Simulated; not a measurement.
# Structure of InGa₇As₈

InGa₇As₈ in the cubic space group F4̄3m, with a = 11.447 Å. Cell and atoms were relaxed with r²SCAN.

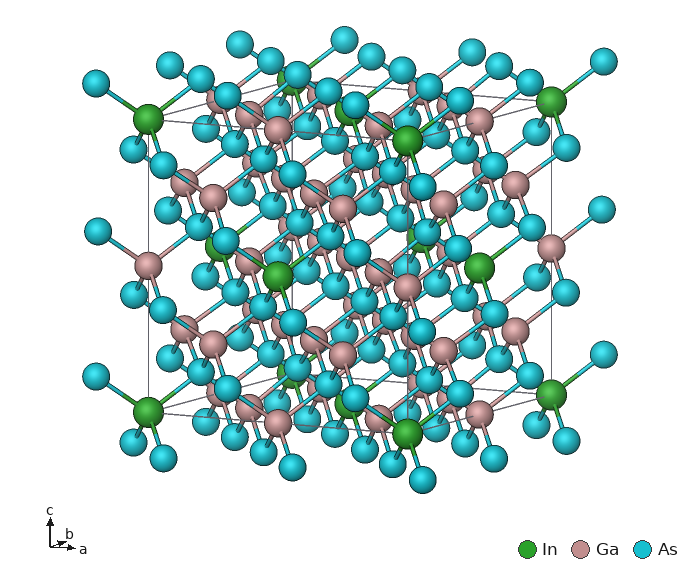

The frame is the conventional cell. Atoms beyond the cell are drawn where they complete the neighbours of those inside.

Around each In lie four As, at the corners of a regular tetrahedron, 2.58 Å away. Around each Ga lie four As, at the corners of a tetrahedron, 2.45–2.48 Å away. No two InAs₄ tetrahedra have an atom in common. The GaAs₄ tetrahedra share corners with one another. The bonds link all atoms into one three-dimensional net.

The conventional cell holds 4 formula units in 1499.8 Å³, which makes a density of 5.32 g/cm³. This arrangement was built for the calculation; it isn't taken from a measured crystal.

Measured cost: 3.2 min on 4 threads of Intel Xeon at 2.50GHz (Skylake/Cascade Lake), shared host (cell relaxation, r2SCAN, InGa7As8, 16 atoms, k-mesh 4×4×4, cutoff 500 eV).
